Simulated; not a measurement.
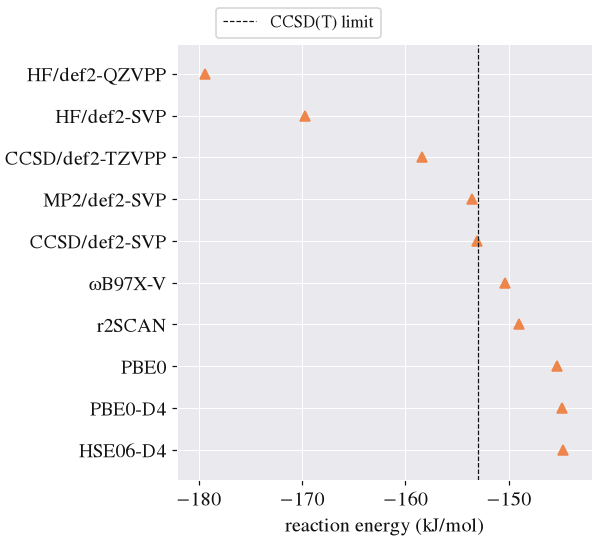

Electronic reaction energy of CH₃ClF₂Si (F[SiH2]C(F)Cl) + GeH₄O ([OH][GeH3]) → GeSiH₅OF (F[SiH2][O][GeH3]) + CH₂ClF (FCCl) (SMILES in brackets) at several levels (functionals in def2-TZVPP unless a basis is named), isolated molecules at PBE0-D4 triple-zeta geometries, minima by their frequencies, no zero-point or thermal terms. The line is frozen-core CCSD(T) at the basis limit (MP2 extrapolated from triple and quadruple zeta, plus CCSD(T) less MP2 in a smaller set). No dispersion term is added to r2SCAN and PBE0. The distance of HF/def2-SVP, CCSD/def2-TZVPP, MP2/def2-SVP and CCSD/def2-SVP to the limit includes basis error.

Which level comes closest to the line (CCSD(T) limit), and which misses most?

Answer. Closest CCSD/def2-SVP (−153.0 kJ/mol), against −152.9 kJ/mol; farthest HF/def2-QZVPP (−179.4 kJ/mol).

Give the values.

Answer.
| level | kJ/mol | less CCSD(T) limit |
| --- | --- | --- |
| HF/def2-QZVPP | −179.4 | −26.4 |
| HF/def2-SVP | −169.7 | −16.8 |
| CCSD/def2-TZVPP | −158.4 | −5.4 |
| MP2/def2-SVP | −153.5 | −0.6 |
| CCSD/def2-SVP | −153.0 | −0.1 |
| ωB97X-V | −150.3 | 2.6 |
| r2SCAN | −149.1 | 3.9 |
| PBE0 | −145.3 | 7.6 |
| PBE0-D4 | −144.8 | 8.1 |
| HSE06-D4 | −144.7 | 8.2 |
| CCSD(T) limit | −152.9 | 0.0 |

Note: no scalar relativity up to krypton; outer-core shells are correlated without core-valence functions, which makes the correlated values less sure; one conformer of each flexible molecule.
